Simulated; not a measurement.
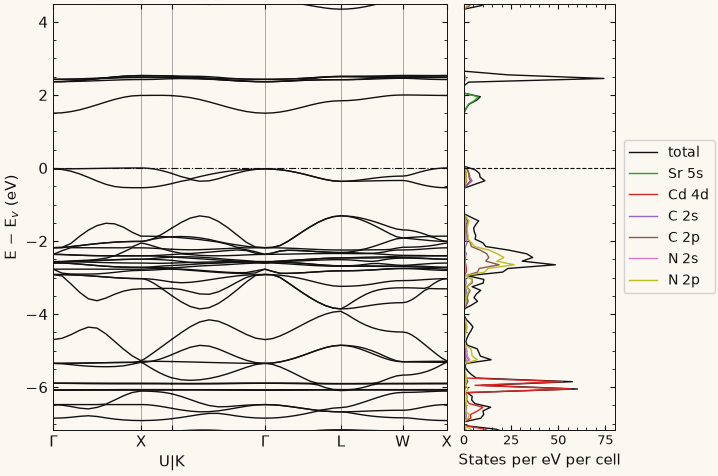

Band structure and density of states. Energies are counted from the top of the valence band. The partial curves are projected on Löwdin-orthogonalised atomic shells; they sum to less than the total at higher energies, where shells without a projector contribute.

Calculation on SrCd₂C₆N₆, space group F-43m (No. 216), 15 atoms in the cell.

Level of theory: DFT PBE, scalar-relativistic, plane waves, PAW, no spin polarisation, 4×4×4 k mesh, 420 eV cutoff.

**Metal, semiconductor or insulator, and what is the gap?**

The material is gapped. The gap along this path is 1.50 eV, from the valence-band top at X to the conduction-band bottom at Γ; the smallest direct gap, at Γ, is only slightly larger at 1.52 eV.

**How many bands meet at the valence-band top?**

The top valence level at X is a single band, not degenerate (spin aside).

**How much do the top valence band and the lowest conduction band disperse along the path?**

The top valence band spans 0.4 eV and the lowest conduction band 0.5 eV.

**Which states form the top of the valence band?**

By projected weight, the top eV of the valence band is C 2s (40 %), C 2p (30 %), Cd 4d (15 %) and N 2p (15 %).

**What are the direct gaps at W, L and Γ?**

The direct gaps are 2.22 eV at W, 2.21 eV at L and 1.52 eV at Γ.

The structure is an invented one, so it need not be a known or stable phase.

Timing: the PBE single point behind this (15 atoms in its input) needed 4.1 min of wall time on one thread of Arm Neoverse V2, with a peak memory of 1.4 GiB. Launch command: `dft run input.yaml --threads 1 --pin off --max-ram 2560MiB --backend cpu --events-out ev --progress --plain --runs-dir out`. The host was shared with other jobs. The program was a development build.
